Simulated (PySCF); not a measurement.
**C3H7AlCl2 (AlCl2(nPr)): density, localisation and related maps**

Input file:

```
{"job": {"kind": "nmr", "xc": "PBE0", "basis": {"default": "pcSseg-1", "Al": "pcSseg-2"}}, "charge": 0, "multiplicity": 1}
Al     1.239265     1.623314     1.136987
Cl     3.187317     1.721270     1.909808
Cl     0.255565     3.447375     0.794880
C      0.351664    -0.048425     0.719637
C     -0.276546    -0.089425    -0.678329
C     -1.080032    -1.354757    -0.935963
H     -0.433033    -0.200068     1.485689
H      1.065882    -0.879611     0.854248
H      0.515952    -0.001675    -1.443023
H     -0.923937     0.792645    -0.824751
H     -1.910889    -1.446440    -0.218078
H     -1.509776    -1.363395    -1.949655
H     -0.450802    -2.252919    -0.829259
```

Launched as:

```sh
OMP_NUM_THREADS=1 python probes_run.py task.json out
```

Geometry: PBE0-D3(BJ)/def2-SVP.

Computed with PBE0/pcSseg-1 Al:pcSseg-2, SCF density, gas phase, non-relativistic in PySCF 2.14.0.

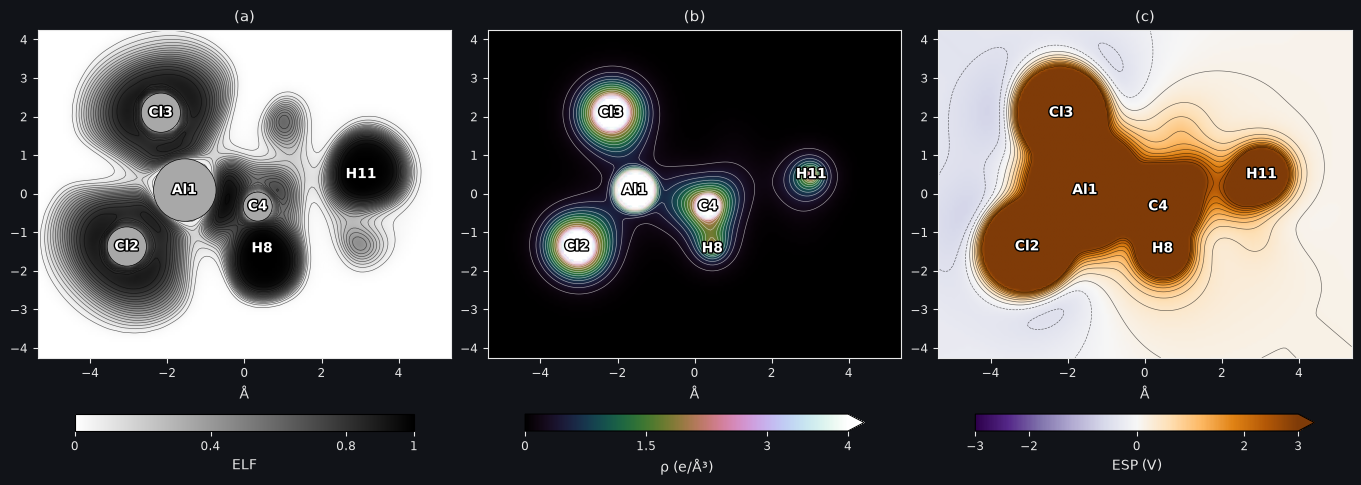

Figure 1. (a) ELF; (b) total electron density; (c) electrostatic potential on the plane of atoms Cl2, Al1 and C4. Grey discs cover the atomic cores in the ELF map.

> Interpret the plot.

The plane passes through Al, Cl, C and H nuclei. C–Al (1.94 Å): ρ is about 0.78 e/Å³ halfway; the ELF peaks at about 0.95 between the atoms (a polar covalent bond). Al–Cl (2.10 Å): ρ is about 0.77 e/Å³ halfway; the ELF peaks at about 0.85 in the valence shell of Cl, 0.9 Å from its nucleus, and is about 0.80 at the midpoint. C–H (1.10 Å): ρ at the midpoint is about 1.9 e/Å³; the ELF climbs to about 1 towards the hydrogen, as it does in any bond to H; an ordinary covalent bond to hydrogen. The ELF also peaks beside Cl2 and Cl3, away from the bonds: lone-pair regions. In this plane, outside the dense part of the molecule, the potential is most negative (−0.7 V) near Cl3.

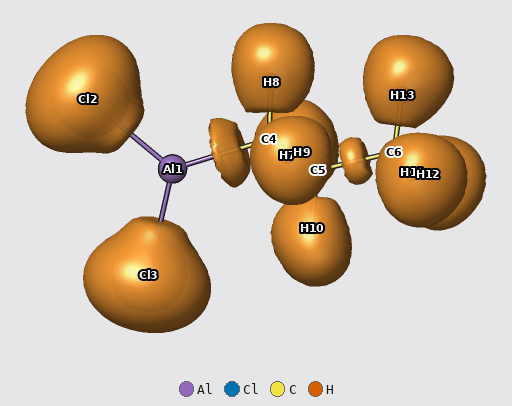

Figure 2. Isosurface of the electron localisation function at 0.8 (orange), seen at an oblique angle. Core shells and regions of very low density are left out.

> What do the ELF domains correspond to?

At this value the surface marks out one region between bonded Al–C atoms (shared pairs), two regions between bonded C–C atoms (shared pairs), seven regions around hydrogen nuclei and two regions on Cl in which the atom's valence shell and bonds are merged. Profiles from the grid: C–C (1.52 Å): the ELF peaks at about 0.95 between the atoms (localised, covalent bonding).

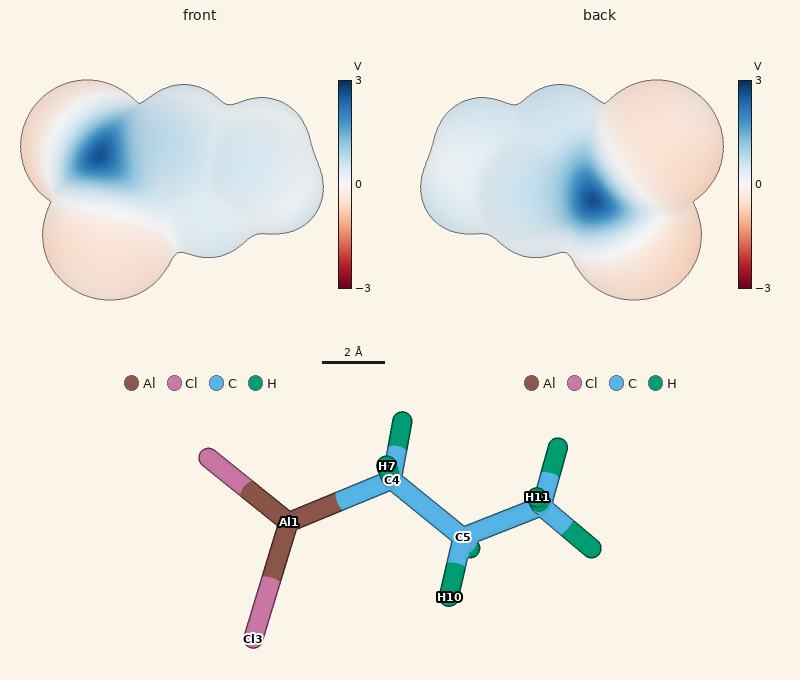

Figure 3. The molecular electrostatic potential painted on the density surface at 0.001 e/bohr³, seen from the front and from behind; the colour scale runs from red (negative) to blue (positive). The bare structure is drawn below in the same view.

> Where is the surface potential most negative and most positive?

The most negative region (about −0.6 V) lies over Cl2 and Cl3, the most positive (about +2.5 V) over Al1.

> How polar is the molecule by this calculation?

Its dipole moment is 2.46 D.

Cost: the PBE0/pcSseg-1 Al:pcSseg-2 NMR shielding run behind this (13 atoms in its input) took 89 s of wall time on one thread of Intel Xeon at 2.5 GHz, with a peak memory of 1 GiB. The host was shared with other jobs, which can slow a run.
